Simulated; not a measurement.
**Single-point calculation, with input and output: Be3Au**

Be3Au (I4/mmm, 4 atoms in the cell), computed with DFT, PBE, plane waves, PAW.

The structure was built on a prototype by a generator; it need not be a known phase. The run did not end well. Figures and captions count atoms from 1; the log counts them from 0 in places.

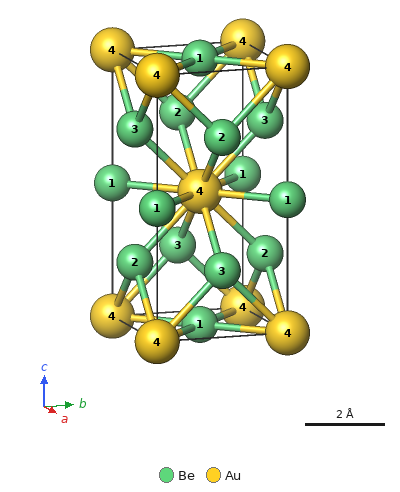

**Figure 1.** The structure (ball-and-stick view of the cell 2 times as large as that of the calculation, set on its symmetry axes, seen slightly off an axis; atoms are numbered from 1 in the order of the input).

### Input
```yaml
crystal:
  lattice:
    - [-1.7516179539, 1.7516179539, 3.4533085065]
    - [1.7516179539, -1.7516179539, 3.4533085065]
    - [1.7516179539, 1.7516179539, -3.4533085065]
  atoms:
    - { symbol: Be, position: [0.5, 0.5, 0.0] }
    - { symbol: Be, position: [0.25, 0.75, 0.5] }
    - { symbol: Be, position: [0.75, 0.25, 0.5] }
    - { symbol: Au, position: [0.0, 0.0, 0.0] }
  symmetry: { detect: false }
basis:
  ecutwfc: 420
kpoints:
  mp_grid: { grid: [18, 18, 18] }
hamiltonian:
  xc: pbe
scf:
  occupations: { method: fermi_dirac, width: 0.05 }
output:
  forces: true
  eigenvalues: true
  stress: true
```

Command:
```bash
dft run input.yaml --threads 1 --pin off --max-ram 2560MiB --backend cpu --events-out ev --progress --plain --runs-dir out
```

### What the program printed
```
Engine: dft, x86_64-unknown-linux-gnu
Pseudopotentials: kind: paw
Pseudopotential: Be, paw, valence charge 2, recommended cutoff 420 eV (normal), Be.paw
Pseudopotential: Au, paw, valence charge 19, recommended cutoff 420 eV (normal), Au.paw
Functional definition: PBE
  parameter kappa = 0.804
  parameter beta = 0.06672455060314922
  exchange = pbe_x(kappa = kappa, mu = beta*pi^2/3)
  correlation = pbe_c(beta = beta)
Crystal: 4 atoms, lattice volume = 42.381 Å³
Basis set: ecut = 420 eV, 811 PW (Γ), exchange–correlation on 60×60×60 points (8 copies of the dense FFT grid, shifted against one another)
Bands: 17, of which v1, the nominal top of the filled ones, is band 13 counted from 1 (12 counted from 0)
Symmetry: 1 space group operations
k-points: 2920 of 5832 (time reversal used)
Non-local potential: Be, projectors of the file, l = 0: 2, l = 1: 2, l = 2: 1
Non-local potential: Au, projectors of the file, l = 0: 3, l = 1: 2, l = 2: 2, l = 3: 1
PAW form: soft (Blöchl's): semilocal exchange-correlation on the pseudo side does not see the compensation charge
PAW one-centre angular grid: Be, 110 points (default); XC on 64 Gauss nodes
PAW one-centre angular grid: Au, 590 points (default); XC on 64 Gauss nodes
Initial density: superposition of atomic densities (neutral atoms: chi_scale 0, normalization atom), corrected by the library's trained network
Initial wavefunctions: pseudopotential atomic-orbital guess
Functional: x = pbe(κ = 0.804, μ = 0.2195149727645171), c = pbe(β = 0.06672455060314922)
SCF iter   1: F=—  HF=-13427.891548 eV  |F-HF|=—  |Δ(HF+E_count)|=         —  Δρ=3.60e-3  dr2=5.14e-3  ethr=1.77e-3  ⟨swp⟩=6.1  Hψ=249808  notcnv=0
preconditioner: auto → Kerker (q_TF=auto, 2.499 Å⁻¹)  [metal: Δε(μ)=0.019 eV  Ē_g=9.988 eV  σ=0.050 eV  W_gap=0.10  n_scr=10 (ndim 8)  ℏωp=23.5 eV  f_vac=0.000  D(μ)=0.65/eV (n_scr^D=0)]
SCF iter   2: F=—  HF=-13427.890660 eV  |F-HF|=—  |Δ(HF+E_count)|=   8.88e-4  Δρ=1.65e-3  dr2=1.05e-3  ethr=2.06e-5  ⟨swp⟩=1.8  Hψ=83752  notcnv=0
SCF iter   3: F=—  HF=-13427.890453 eV  |F-HF|=—  |Δ(HF+E_count)|=   2.06e-4  Δρ=5.75e-4  dr2=1.70e-4  ethr=4.22e-6  ⟨swp⟩=1.9  Hψ=72794  notcnv=0
```

### What the run reported

- outcome: stopped at the time limit
- space group (tolerance 0.01 Å): I4/mmm (139)
- hardware: 1 thread of Intel Xeon (Sapphire Rapids), 176 GiB of memory available, shared host
- wall time: 78 s
- peak memory: 2.2 GiB

### What went wrong

Settings chosen away from the usual ones: scf.occupations.width removed; scf.occupations.method set to tetrahedron_uncorrected (from gaussian); crystal.symmetry set to {"detect": false}; scf.occupations.method set to fermi_dirac (from tetrahedron_uncorrected); scf.occupations.width set to 0.05. The run was cut off by its time limit, so the output is incomplete.
